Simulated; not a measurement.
# A Si vacancy in alpha-quartz SiO2, 71 atoms, charge 0, part 3 of 3

PAW. Earlier steps stand in the parts before.

### Step 4. Elastic band between the two sites

File in.yaml:

```yaml
crystal:
  lattice:
    - [9.901639, 0.000000, 0.000000]
    - [-4.950819, 8.575071, 0.000000]
    - [0.000000, 0.000000, 10.885880]
  atoms:
    - { symbol: Si, position: [0.226078, 0.988755, 0.169282] }
    - { symbol: Si, position: [0.271614, 0.018065, 0.648165] }
    - { symbol: Si, position: [0.244303, 0.511958, 0.156954] }
    - { symbol: Si, position: [0.218118, 0.478004, 0.645833] }
    - { symbol: Si, position: [0.772824, 0.012811, 0.184121] }
    - { symbol: Si, position: [0.727648, 0.993394, 0.663496] }
    - { symbol: Si, position: [0.715682, 0.486492, 0.181100] }
    - { symbol: Si, position: [0.741516, 0.515082, 0.669013] }
    - { symbol: Si, position: [0.017838, 0.271804, 0.351204] }
    - { symbol: Si, position: [0.988528, 0.226169, 0.830004] }
    - { symbol: Si, position: [0.993278, 0.727970, 0.335842] }
    - { symbol: Si, position: [0.012613, 0.773065, 0.815160] }
    - { symbol: Si, position: [0.477957, 0.218311, 0.353445] }
    - { symbol: Si, position: [0.511751, 0.244712, 0.842416] }
    - { symbol: Si, position: [0.514845, 0.741720, 0.330277] }
    - { symbol: Si, position: [0.486241, 0.715725, 0.818232] }
    - { symbol: Si, position: [0.248090, 0.248332, 0.999684] }
    - { symbol: Si, position: [0.262021, 0.768790, 0.992003] }
    - { symbol: Si, position: [0.260103, 0.747110, 0.498870] }
    - { symbol: Si, position: [0.768603, 0.262252, 0.007279] }
    - { symbol: Si, position: [0.746870, 0.260217, 0.500552] }
    - { symbol: Si, position: [0.754796, 0.754968, 0.999665] }
    - { symbol: Si, position: [0.765119, 0.765362, 0.499621] }
    - { symbol: O, position: [0.191019, 0.115177, 0.104841] }
    - { symbol: O, position: [0.268908, 0.144716, 0.547477] }
    - { symbol: O, position: [0.192697, 0.623859, 0.087681] }
    - { symbol: O, position: [0.188330, 0.619389, 0.608483] }
    - { symbol: O, position: [0.744260, 0.137773, 0.111756] }
    - { symbol: O, position: [0.703653, 0.131434, 0.607710] }
    - { symbol: O, position: [0.698398, 0.615651, 0.101085] }
    - { symbol: O, position: [0.697048, 0.638152, 0.610040] }
    - { symbol: O, position: [0.339893, 0.067307, 0.286790] }
    - { symbol: O, position: [0.402938, 0.102264, 0.752373] }
    - { symbol: O, position: [0.404420, 0.610359, 0.232921] }
    - { symbol: O, position: [0.364897, 0.553423, 0.744629] }
    - { symbol: O, position: [0.918938, 0.102817, 0.281571] }
    - { symbol: O, position: [0.847950, 0.061835, 0.778807] }
    - { symbol: O, position: [0.850395, 0.565794, 0.285343] }
    - { symbol: O, position: [0.906432, 0.614282, 0.739099] }
    - { symbol: O, position: [0.422789, 0.246881, 0.494513] }
    - { symbol: O, position: [0.410130, 0.276271, 0.942365] }
    - { symbol: O, position: [0.415156, 0.759650, 0.439545] }
    - { symbol: O, position: [0.407452, 0.775894, 0.919421] }
    - { symbol: O, position: [0.911765, 0.315364, 0.435143] }
    - { symbol: O, position: [0.925496, 0.307049, 0.927875] }
    - { symbol: O, position: [0.930298, 0.793916, 0.445665] }
    - { symbol: O, position: [0.910444, 0.799571, 0.919183] }
    - { symbol: O, position: [0.144623, 0.269025, 0.451705] }
    - { symbol: O, position: [0.114935, 0.191126, 0.894506] }
    - { symbol: O, position: [0.131309, 0.704054, 0.391754] }
    - { symbol: O, position: [0.137631, 0.744538, 0.887472] }
    - { symbol: O, position: [0.619315, 0.188476, 0.390815] }
    - { symbol: O, position: [0.623648, 0.193058, 0.911634] }
    - { symbol: O, position: [0.637902, 0.697199, 0.389203] }
    - { symbol: O, position: [0.615462, 0.698539, 0.898246] }
    - { symbol: O, position: [0.101874, 0.403264, 0.247062] }
    - { symbol: O, position: [0.067100, 0.339937, 0.712477] }
    - { symbol: O, position: [0.061747, 0.848187, 0.220486] }
    - { symbol: O, position: [0.102552, 0.919183, 0.717701] }
    - { symbol: O, position: [0.553386, 0.365105, 0.254688] }
    - { symbol: O, position: [0.610133, 0.404786, 0.766405] }
    - { symbol: O, position: [0.614050, 0.906629, 0.260179] }
    - { symbol: O, position: [0.565516, 0.850455, 0.713998] }
    - { symbol: O, position: [0.275793, 0.410263, 0.057039] }
    - { symbol: O, position: [0.246696, 0.422885, 0.504755] }
    - { symbol: O, position: [0.306928, 0.925736, 0.071372] }
    - { symbol: O, position: [0.315312, 0.911899, 0.564484] }
    - { symbol: O, position: [0.775898, 0.407738, 0.079913] }
    - { symbol: O, position: [0.759360, 0.415295, 0.559785] }
    - { symbol: O, position: [0.799386, 0.910616, 0.080148] }
    - { symbol: O, position: [0.793560, 0.930503, 0.553577] }
  symmetry: { detect: false }
kpoints:
  mp_grid: { grid: [1, 1, 1], shift: [0.25, 0.25, 0.25] }
hamiltonian:
  xc: pbesol
scf:
  occupations: { method: fermi_dirac, width: 0.01 }
neb:
  images: 5
  f_tol: 0.06
  max_iterations: 90
  relax_end_points: true
  final_atoms:
    - { symbol: Si, position: [0.226078, 0.988755, 0.169282] }
    - { symbol: Si, position: [0.271614, 0.018065, 0.648165] }
    - { symbol: Si, position: [0.244303, 0.511958, 0.156954] }
    - { symbol: Si, position: [0.264640, 0.264640, 0.500000] }
    - { symbol: Si, position: [0.772824, 0.012811, 0.184121] }
    - { symbol: Si, position: [0.727648, 0.993394, 0.663496] }
    - { symbol: Si, position: [0.715682, 0.486492, 0.181100] }
    - { symbol: Si, position: [0.741516, 0.515082, 0.669013] }
    - { symbol: Si, position: [0.017838, 0.271804, 0.351204] }
    - { symbol: Si, position: [0.988528, 0.226169, 0.830004] }
    - { symbol: Si, position: [0.993278, 0.727970, 0.335842] }
    - { symbol: Si, position: [0.012613, 0.773065, 0.815160] }
    - { symbol: Si, position: [0.477957, 0.218311, 0.353445] }
    - { symbol: Si, position: [0.511751, 0.244712, 0.842416] }
    - { symbol: Si, position: [0.514845, 0.741720, 0.330277] }
    - { symbol: Si, position: [0.486241, 0.715725, 0.818232] }
    - { symbol: Si, position: [0.248090, 0.248332, 0.999684] }
    - { symbol: Si, position: [0.262021, 0.768790, 0.992003] }
    - { symbol: Si, position: [0.260103, 0.747110, 0.498870] }
    - { symbol: Si, position: [0.768603, 0.262252, 0.007279] }
    - { symbol: Si, position: [0.746870, 0.260217, 0.500552] }
    - { symbol: Si, position: [0.754796, 0.754968, 0.999665] }
    - { symbol: Si, position: [0.765119, 0.765362, 0.499621] }
    - { symbol: O, position: [0.191019, 0.115177, 0.104841] }
    - { symbol: O, position: [0.268908, 0.144716, 0.547477] }
    - { symbol: O, position: [0.192697, 0.623859, 0.087681] }
    - { symbol: O, position: [0.188330, 0.619389, 0.608483] }
    - { symbol: O, position: [0.744260, 0.137773, 0.111756] }
    - { symbol: O, position: [0.703653, 0.131434, 0.607710] }
    - { symbol: O, position: [0.698398, 0.615651, 0.101085] }
    - { symbol: O, position: [0.697048, 0.638152, 0.610040] }
    - { symbol: O, position: [0.339893, 0.067307, 0.286790] }
    - { symbol: O, position: [0.402938, 0.102264, 0.752373] }
    - { symbol: O, position: [0.404420, 0.610359, 0.232921] }
    - { symbol: O, position: [0.364897, 0.553423, 0.744629] }
    - { symbol: O, position: [0.918938, 0.102817, 0.281571] }
    - { symbol: O, position: [0.847950, 0.061835, 0.778807] }
    - { symbol: O, position: [0.850395, 0.565794, 0.285343] }
    - { symbol: O, position: [0.906432, 0.614282, 0.739099] }
    - { symbol: O, position: [0.422789, 0.246881, 0.494513] }
    - { symbol: O, position: [0.410130, 0.276271, 0.942365] }
    - { symbol: O, position: [0.415156, 0.759650, 0.439545] }
    - { symbol: O, position: [0.407452, 0.775894, 0.919421] }
    - { symbol: O, position: [0.911765, 0.315364, 0.435143] }
    - { symbol: O, position: [0.925496, 0.307049, 0.927875] }
    - { symbol: O, position: [0.930298, 0.793916, 0.445665] }
    - { symbol: O, position: [0.910444, 0.799571, 0.919183] }
    - { symbol: O, position: [0.144623, 0.269025, 0.451705] }
    - { symbol: O, position: [0.114935, 0.191126, 0.894506] }
    - { symbol: O, position: [0.131309, 0.704054, 0.391754] }
    - { symbol: O, position: [0.137631, 0.744538, 0.887472] }
    - { symbol: O, position: [0.619315, 0.188476, 0.390815] }
    - { symbol: O, position: [0.623648, 0.193058, 0.911634] }
    - { symbol: O, position: [0.637902, 0.697199, 0.389203] }
    - { symbol: O, position: [0.615462, 0.698539, 0.898246] }
    - { symbol: O, position: [0.101874, 0.403264, 0.247062] }
    - { symbol: O, position: [0.067100, 0.339937, 0.712477] }
    - { symbol: O, position: [0.061747, 0.848187, 0.220486] }
    - { symbol: O, position: [0.102552, 0.919183, 0.717701] }
    - { symbol: O, position: [0.553386, 0.365105, 0.254688] }
    - { symbol: O, position: [0.610133, 0.404786, 0.766405] }
    - { symbol: O, position: [0.614050, 0.906629, 0.260179] }
    - { symbol: O, position: [0.565516, 0.850455, 0.713998] }
    - { symbol: O, position: [0.275793, 0.410263, 0.057039] }
    - { symbol: O, position: [0.246696, 0.422885, 0.504755] }
    - { symbol: O, position: [0.306928, 0.925736, 0.071372] }
    - { symbol: O, position: [0.315312, 0.911899, 0.564484] }
    - { symbol: O, position: [0.775898, 0.407738, 0.079913] }
    - { symbol: O, position: [0.759360, 0.415295, 0.559785] }
    - { symbol: O, position: [0.799386, 0.910616, 0.080148] }
    - { symbol: O, position: [0.793560, 0.930503, 0.553577] }
```

On the command line:

```
dft run in.yaml --threads 4 --pin off --max-ram 42750MiB --runs-dir r --events-out ev --progress --plain --backend cuda --devices 0, --max-vram 37GiB
```

Standard output:

```text
Pseudopotentials: kind: paw
Functional definition: PBEsol
  exchange = pbesol_x
  correlation = pbesol_c
parallel-image band execution: 3 concurrent image workers
NEB image 0
Crystal: 71 atoms, lattice volume = 924.290 Å³
Basis set: ecut = 420 eV, 18049 PW (Γ), exchange–correlation on 144×144×150 points (8 copies of the dense FFT grid, shifted against one another)
Bands: 261, of which v1, the nominal top of the filled ones, is band 190 counted from 1 (189 counted from 0)
Symmetry: 1 space group operations
k-points: 1
Non-local potential: Si, projectors of the file, l = 0: 2, l = 1: 2, l = 2: 2
Non-local potential: O, projectors of the file, l = 0: 2, l = 1: 2, l = 2: 1
PAW form: soft (Blöchl's): semilocal exchange-correlation on the pseudo side does not see the compensation charge
PAW frozen core: Si, regenerated for the run's functional, and the local potential with it (the file was generated under x = pbe(κ = 0.804, μ = 0.2195149727645171), c = pbe(β = 0.06672455060314922))
PAW frozen core: O, regenerated for the run's functional, and the local potential with it (the file was generated under x = pbe(κ = 0.804, μ = 0.2195149727645171), c = pbe(β = 0.06672455060314922))
PAW one-centre angular grid: Si, 110 points (default); XC on 64 Gauss nodes
PAW one-centre angular grid: O, 110 points (default); XC on 64 Gauss nodes
Initial density: superposition of atomic densities (neutral atoms: chi_scale 0, normalization atom), corrected by the library's trained network
Initial wavefunctions: pseudopotential atomic-orbital guess
Functional: x = pbesol(κ = 0.804, μ = 0.12345679012345678), c = pbesol(β = 0.046)
SCF iter   1: F=—  HF=-41283.353559 eV  |F-HF|=—  |Δ(HF+E_count)|=         —  Δρ=1.17e-2  dr2=9.65e-1  ethr=1.77e-3  ⟨swp⟩=6.0  Hψ=1169  notcnv=0  defer=35
preconditioner: auto → Resta (q_TF=auto, 2.353 Å⁻¹)  ε∞=3.1  [insulator: Δε(μ)=3.747 eV  Ē_g=16.350 eV  σ=0.010 eV  W_gap=1.00  n_scr=212 (ndim 8)  ℏωp=23.8 eV  f_vac=0.135  D(μ)=0.00/eV (n_scr^D=0)  ε∞_Penn≈3.1]
SCF iter   2: F=—  HF=-41283.085783 eV  |F-HF|=—  |Δ(HF+E_count)|=   2.68e-1  Δρ=1.68e-3  dr2=1.41e-2  ethr=2.54e-4  ⟨swp⟩=2.0  Hψ=447  notcnv=0  defer=63
SCF iter   3: F=—  HF=-41283.089384 eV  |F-HF|=—  |Δ(HF+E_count)|=   3.60e-3  Δρ=8.52e-4  dr2=4.97e-3  ethr=3.72e-6  ⟨swp⟩=3.0  Hψ=351  notcnv=0  defer=63
SCF iter   4: F=—  HF=-41283.091108 eV  |F-HF|=—  |Δ(HF+E_count)|=   1.72e-3  Δρ=2.69e-4  dr2=5.47e-4  ethr=1.31e-6  ⟨swp⟩=2.0  Hψ=350  notcnv=0  defer=63
SCF iter   5: F=—  HF=-41283.090822 eV  |F-HF|=—  |Δ(HF+E_count)|=   2.86e-4  Δρ=7.70e-5  dr2=6.02e-5  ethr=1.44e-7  ⟨swp⟩=2.0  Hψ=390  notcnv=0  defer=63
SCF iter   6: F=—  HF=-41283.092273 eV  |F-HF|=—  |Δ(HF+E_count)|=   1.45e-3  Δρ=3.41e-5  dr2=9.88e-6  ethr=1.58e-8  ⟨swp⟩=2.0  Hψ=347  notcnv=0  defer=63
SCF iter   7: F=—  HF=-41283.092280 eV  |F-HF|=—  |Δ(HF+E_count)|=   7.50e-6  Δρ=1.67e-5  dr2=2.12e-6  ethr=2.60e-9  ⟨swp⟩=2.0  Hψ=388  notcnv=0  defer=63
SCF iter   8: F=—  HF=-41283.092281 eV  |F-HF|=—  |Δ(HF+E_count)|=   8.15e-7  Δρ=5.73e-6  dr2=2.62e-7  ethr=5.57e-10  ⟨swp⟩=2.0  Hψ=388  notcnv=0  defer=63
SCF iter   9: F=-41283.092281 eV  HF=-41283.092281 eV  |F-HF|=1.40e-9  |Δ(HF+E_count)|=   2.55e-7  Δρ=3.24e-6  dr2=8.47e-8  ethr=2.63e-11  ⟨swp⟩=4.0  Hψ=789  notcnv=0
SCF 1 converged in 9 iterations: F = -41283.092281 eV  dr2 = 8.47e-8
NSCF: frozen V_eff on 1 k-points
NEB image 6
[... 10 lines left out ...]
NSCF: frozen V_eff on 1 k-points
NEB end point (image 0): max|allowed force component| = 8.079e-3 eV/Å (the criterion of neb.relax_end_points is 1.200e-2)
NEB end point (image 6): max|allowed force component| = 2.992e1 eV/Å (the criterion of neb.relax_end_points is 1.200e-2)
NEB image 0, for its relaxation
[... 2 lines left out ...]
[... from here the SCF cycle lines were not kept, up to the last twenty ...]
[... 1 line left out ...]
NEB image 0
NSCF: frozen V_eff on 1 k-points
NEB end point (image 0): relaxed in 3 SCF iterations, 0.000000 eV lower, largest move of an atom 0.000 Å; not tested for a saddle point
NEB image 6, for its relaxation
[... 1 line left out ...]
NEB image 6, for its relaxation
[... 2 lines left out ...]
NEB image 6, for its relaxation
[... 2 lines left out ...]
NEB image 6, for its relaxation
[... 1 line left out ...]
NEB image 6, for its relaxation
[... 1 line left out ...]
NEB image 6, for its relaxation
[... 2 lines left out ...]
NEB image 6, for its relaxation
[... 1 line left out ...]
NEB image 6, for its relaxation
[... 1 line left out ...]
NEB image 6, for its relaxation
[... 1 line left out ...]
NEB image 6, for its relaxation
[... 2 lines left out ...]
NEB image 6, for its relaxation
eigensolver tolerance schedule calibrated: the retry pair's looser diagonalisation under-reported the residual by θ = 0.12 (0.15/decade); ethr = c·dr2/N_el runs at the constant in force after the calibration composes with the one it found (an armed cap, an earlier calibration), c = 4.2e-2
[... 2 lines left out ...]
NEB image 6, for its relaxation
[... 1 line left out ...]
NEB image 6, for its relaxation
[... 1 line left out ...]
NEB image 6, for its relaxation
eigensolver tolerance schedule: the retry pair's looser diagonalisation over-reported the residual by 0.40 of it (diagonalisation noise at 0.11 of the residual, at the tolerance the schedule requests for it); recorded, not acted on — ethr = c·dr2/N_el stays at c = 1.0e-1
[... 2 lines left out ...]
NEB image 6, for its relaxation
[... 1 line left out ...]
NEB image 6, for its relaxation
[... 1 line left out ...]
NEB image 6, for its relaxation
[... 1 line left out ...]
NEB image 6, for its relaxation
[... 1 line left out ...]
NEB image 6, for its relaxation
[... 1 line left out ...]
NEB image 6, for its relaxation
[... 1 line left out ...]
NEB image 6, for its relaxation
[... 1 line left out ...]
NEB image 6, for its relaxation
[... 1 line left out ...]
NEB image 6, for its relaxation
[... 1 line left out ...]
NEB image 6, for its relaxation
[... 1 line left out ...]
NEB image 6, for its relaxation
[... 1 line left out ...]
NEB image 6, for its relaxation
[... 1 line left out ...]
NEB image 6, for its relaxation
[... 1 line left out ...]
NEB image 6, for its relaxation
[... 1 line left out ...]
NEB image 6, for its relaxation
[... 1 line left out ...]
NEB image 6, for its relaxation
[... 1 line left out ...]
NEB image 6, for its relaxation
[... 1 line left out ...]
NEB image 6, for its relaxation
[... 1 line left out ...]
NEB image 6
NSCF: frozen V_eff on 1 k-points
NEB end point (image 6): relaxed in 571 SCF iterations, 22.261788 eV lower, largest move of an atom 1.315 Å; not tested for a saddle point
NEB image 1
[... 1 line left out ...]
NEB image 2
[... 2 lines left out ...]
NEB image 3
[... 2 lines left out ...]
NEB image 4
[... 2 lines left out ...]
NEB image 5
[... from here on, the SCF cycles and remarks between the steps are left out, and one step in 5 is shown ...]
NEB iter   1: max|band force component| = 1.838e3 eV/Å  barrier→ = 465.6355 eV  barrier← = 465.6443 eV  Δτ_max = 0.2000 Å  (232 SCF iters)
NEB iter   2: max|band force component| = 3.524e2 eV/Å  barrier→ = 98.0694 eV  barrier← = 98.0781 eV  Δτ_max = 0.1981 Å  (115 SCF iters)
NEB iter   5: max|band force component| = 5.359e1 eV/Å  barrier→ = 14.3639 eV  barrier← = 14.3726 eV  Δτ_max = 0.2000 Å  (85 SCF iters)
NEB iter  10: max|band force component| = 2.025e0 eV/Å  barrier→ = 5.9351 eV  barrier← = 5.9438 eV  Δτ_max = 0.0506 Å  (83 SCF iters)
NEB iter  15: max|band force component| = 2.369e0 eV/Å  barrier→ = 5.4966 eV  barrier← = 5.5053 eV  CI = image 2  Δτ_max = 0.2000 Å  (86 SCF iters)
NEB iter  20: max|band force component| = 1.799e0 eV/Å  barrier→ = 6.6540 eV  barrier← = 6.6628 eV  CI = image 2  Δτ_max = 0.1010 Å  (74 SCF iters)
NEB iter  25: max|band force component| = 1.340e0 eV/Å  barrier→ = 5.4508 eV  barrier← = 5.4595 eV  CI = image 2  Δτ_max = 0.0500 Å  (64 SCF iters)
NEB iter  30: max|band force component| = 7.072e-1 eV/Å  barrier→ = 4.7539 eV  barrier← = 4.7627 eV  CI = image 2  Δτ_max = 0.0501 Å  (58 SCF iters)
NEB iter  35: max|band force component| = 4.041e-1 eV/Å  barrier→ = 4.5861 eV  barrier← = 4.5948 eV  CI = image 2  Δτ_max = 0.1006 Å  (55 SCF iters)
NEB iter  40: max|band force component| = 1.961e-1 eV/Å  barrier→ = 4.4897 eV  barrier← = 4.4984 eV  CI = image 2  Δτ_max = 0.0891 Å  (55 SCF iters)
NEB iter  45: max|band force component| = 1.025e-1 eV/Å  barrier→ = 4.4668 eV  barrier← = 4.4755 eV  CI = image 2  Δτ_max = 0.0400 Å  (58 SCF iters)
NEB iter  50: max|band force component| = 6.541e-2 eV/Å  barrier→ = 4.4441 eV  barrier← = 4.4529 eV  CI = image 2  Δτ_max = 0.0200 Å  (49 SCF iters)
NEB iter  55: max|band force component| = 1.239e-1 eV/Å  barrier→ = 4.4295 eV  barrier← = 4.4383 eV  CI = image 2  Δτ_max = 0.0200 Å  (49 SCF iters)
NEB iter  60: max|band force component| = 7.768e-2 eV/Å  barrier→ = 4.4145 eV  barrier← = 4.4232 eV  CI = image 2  Δτ_max = 0.0402 Å  (51 SCF iters)
NEB iter  65: max|band force component| = 2.100e-1 eV/Å  barrier→ = 4.4014 eV  barrier← = 4.4102 eV  CI = image 2  Δτ_max = 0.0299 Å  (46 SCF iters)
NEB iter  70: max|band force component| = 2.004e0 eV/Å  barrier→ = 5.9622 eV  barrier← = 5.9709 eV  CI = image 1  Δτ_max = 0.1995 Å  (23 SCF iters)
NEB iter  75: max|band force component| = 3.405e0 eV/Å  barrier→ = 4.9934 eV  barrier← = 5.0022 eV  CI = image 2  Δτ_max = 0.2000 Å  (53 SCF iters)
NEB iter  80: max|band force component| = 2.329e-1 eV/Å  barrier→ = 4.4002 eV  barrier← = 4.4089 eV  CI = image 2  Δτ_max = 0.0663 Å  (52 SCF iters)
NEB iter  85: max|band force component| = 1.586e-1 eV/Å  barrier→ = 4.4054 eV  barrier← = 4.4142 eV  CI = image 2  Δτ_max = 0.0166 Å  (47 SCF iters)
NEB iter  90: max|band force component| = 2.258e-1 eV/Å  barrier→ = 4.4029 eV  barrier← = 4.4116 eV  CI = image 2  Δτ_max = 0.0332 Å  (47 SCF iters)
Step failed. What follows is not a result of the run: it is the report of the last solve that finished, which converged after 7 SCF iterations.
Free energy (F): -41282.874220 eV
Harris-Foulkes:  -41282.874220 eV  (|F-HF|=1.14e-9)
Internal energy: -41282.874220 eV  (E = F + TS)
E sigma→0 (E₀):  -41282.874220 eV
Fermi energy:    4.937921 eV
--- Per-component energies (eV) ---
  E_band       = -1792.565465
  E_kinetic    = 9555.492761
  E_local      = -24197.732298  (includes V_loc(G=0)·N_el)
  E_nonlocal   = 2878.403914
  E_hartree    = 8694.376284
  E_xc         = -4774.010982
  E_vxc        = -5590.074715  (∫ρ·V_xc dr)
  E_paw        = -18837.012246  (= ΣΔE_a)
  E_vpaw       = -1827.532868  (= ΣTr[D̂ρ^β])
  E_aug_tail   = 0.123465  (compensation charges beyond the density's cutoff)
  E_ewald      = -14604.934832
  E_core_change = 2.419715  (= ΣΔE_core)
  E_smearing   = -0.000000  (= −TS)
  E_closure    = 0.000000  (closes the sum)
  Σ components = -41282.874220   (vs F -41282.874220, Δ=0.00e0)
--- Forces (eV/Å), atoms counted from 1 ---
  atom   1  Si    -0.01268377     0.02245967     0.00050780
  atom   2  Si     0.00875637    -0.03275497     0.02581898
[... 1 atom left out ...]
  atom   4  Si     0.11793827    -0.04808616    -0.09867856
[... 4 atoms left out ...]
  atom   9  Si     0.01629284    -0.01767778    -0.01891258
[... 3 atoms left out ...]
  atom  13  Si     0.02543633     0.01702587    -0.02834908
[... 11 atoms left out ...]
  atom  25  O     -0.06935717    -0.08297967    -0.00168753
[... 14 atoms left out ...]
  atom  40  O      0.03066439     0.00504937     0.05386476
[... 3 atoms left out ...]
  atom  44  O      0.02477899     0.00744119     0.01514015
[... 3 atoms left out ...]
  atom  48  O      0.04724991    -0.03451302    -0.05403251
[... 16 atoms left out ...]
  atom  65  O     -0.11634939    -0.13340858     0.18398517
[... 6 atoms left out ...]
  max |Σ_I F_I| component: 1.20e-4 eV/Å
--- Band table (eV) ---
[... 1 line left out ...]
End of that report.
Error: NEB band did not converge after 90 iterations, 1 of which met `neb.f_tol` and sent the band, or an image, back on the path (`neb.climbing`): max|band force component| = 2.26e-1 eV/Å (threshold 6.0e-2); raise `neb.max_iterations` in a new run, which can start from the last band evaluated (`neb.initial_path`, with `crystal.atoms` and `neb.final_atoms` set to its first and last images), add im [...]
a run's events are kept only if it was started with --events-out <file>, and are in that file
```

Wall time 14 min (1 × NVIDIA H100 80GB HBM3 with 4 threads of AMD EPYC 7R13, shared host).

The band did not converge, so it gives no barrier.

### Step 5. Results

The summary covers parts 1 to 3.

| level | time | top filled to lowest empty (eV) |
| --- | --- | --- |
| PBEsol, relaxation | 65 s (GPU) | 3.75 |
| HSE06 | 34 s (GPU) | 6.12 |

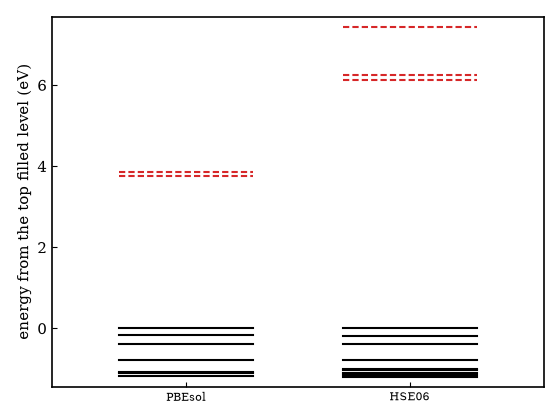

Levels near the gap by PBEsol, HSE06: filled black, empty red and dashed.

| quantity | value |
| --- | --- |
| relaxation | 13 recorded steps, 5.08 eV gained |
| largest shift | 0.87 Å (O48) |

The relaxation lowers the energy by 5.08 eV; the largest shift is 0.87 Å (O48). At the same k points, PBEsol gives a spacing 2.37 eV smaller than the 6.12 eV of HSE06. In a defect cell this spacing can involve defect levels, so it need not be the gap.
